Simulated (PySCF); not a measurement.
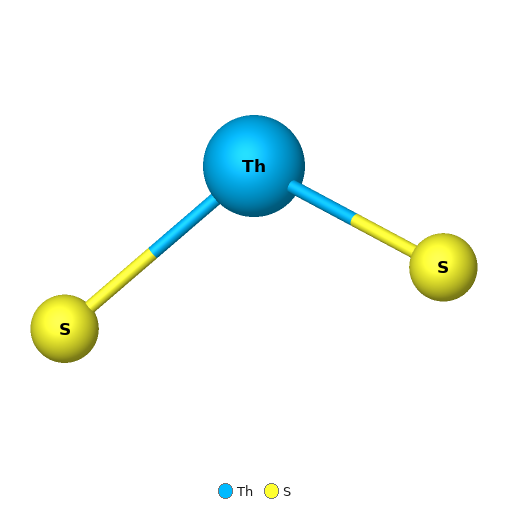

The species is neutral and a spin singlet. Sticks follow a distance rule. Harmonic vibrations computed with RKS-based B3LYP, Th Stuttgart RSC 1997 with ECP60, S def2-SVP; scalar-relativistic core potentials; density fitting (PySCF 2.14.0) at a stationary point of the same level.

> Minimum or transition state?

A minimum: no imaginary frequency, and the lowest mode lies at 105 cm⁻¹.

> List the wavenumbers.

3 modes: 105, 433, 456 cm⁻¹.

The search tried a few shapes and spins; others may lie lower.

Cost: the PySCF run behind this (3 atoms in its input) took 30 s (wall time) on 4 threads (processor not recorded).
